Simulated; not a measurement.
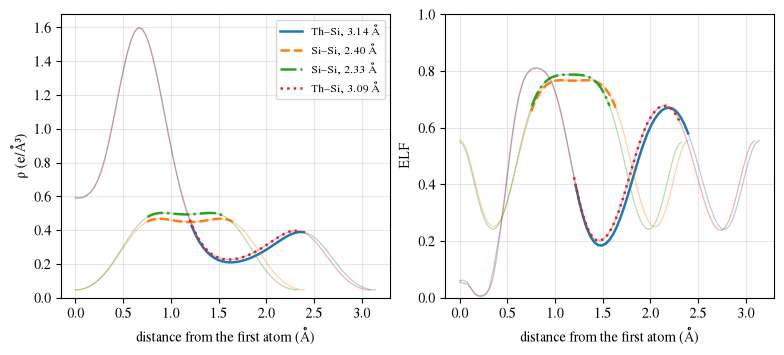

*ThSi$_{2}$. Valence electron density and ELF along straight lines between neighbouring atoms. Thin, pale parts lie inside the atomic spheres.*

Space group C2/m; a generated structure, not necessarily the stable one; built by placing these elements on a known structure type; not relaxed (largest force 0.4 eV/Å).

These are results of DFT PBEsol, scalar-relativistic, plane waves, PAW, not measurements.

Core electrons are frozen (PAW), and the valence fields are smoothed inside the atomic spheres.

```
CELL_PARAMETERS angstrom
0.00000 7.08864 8.23485
-4.09263 0.00000 0.00000
0.00000 -7.08864 0.00000
ATOMIC_POSITIONS crystal
Th 0.25007 0.50000 0.76031
Th 0.75007 0.00000 0.76031
Th 0.74993 0.50000 0.23969
Th 0.24993 0.00000 0.23969
Si 0.49496 0.50000 0.66419
Si 0.99496 0.00000 0.66419
Si 0.00504 0.50000 0.16914
Si 0.50504 0.00000 0.16914
Si 0.99496 0.50000 0.83086
Si 0.49496 0.00000 0.83086
Si 0.50504 0.50000 0.33581
Si 0.00504 0.00000 0.33581
```

Compare the contacts.

Answer. Th–Si (3.14 Å): ρ at the midpoint is about 0.21 e/Å³; the ELF peaks at about 0.65 in the valence shell of Si, 0.9 Å from its nucleus, and drops to about 0.20 between the two atoms.
Si–Si (2.40 Å): ρ is about 0.45 e/Å³ halfway; the ELF peaks at about 0.75 between the atoms.
Si–Si (2.33 Å): the density is about 0.49 e/Å³ at the midpoint; the ELF peaks at about 0.80 between the atoms.
Th–Si (3.09 Å): the density is about 0.23 e/Å³ at the midpoint; the ELF peaks at about 0.70 in the valence shell of Si, 0.9 Å from its nucleus, and drops to about 0.20 between the two atoms.

Time and hardware: the PBEsol single point behind this (6 atoms in its input) took 29 s of wall time on 4 threads of Arm Neoverse V2, with a peak memory of 1.3 GiB. The command was `dft run input.yaml --threads 4 --pin off --max-ram 10240MiB --backend cpu --events-out ev --progress --plain --runs-dir out`. The host was shared, and the program was a development build.
